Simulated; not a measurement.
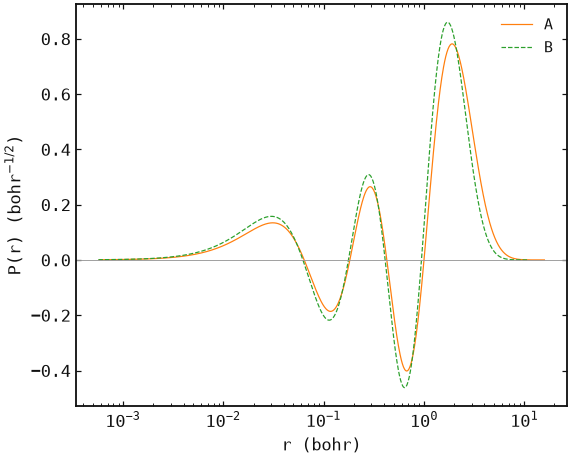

Two nuclei with the same 87 electrons, [Rn] 7s1 (high spin), were computed: Ac²⁺; Fr. Computed with the in-house radial solver: scalar-relativistic Kohn-Sham, LB94 model potential, spin-polarised, spherical densities, finite nucleus.

The plot shows P(r) = r R(r) of the 6p up orbital in both runs (large components where relativistic).

Assign A and B.

Answer. A is Fr (⟨r⟩ = 2.21 bohr, eigenvalue −16.4 eV); B is Ac²⁺ (⟨r⟩ = 1.91 bohr, eigenvalue −39.4 eV). The larger nuclear charge pulls the orbital in.

Run times: of two timed runs behind this, the shorter took 9.7 s of wall time and the longer 27 s, on one thread (processor not recorded).
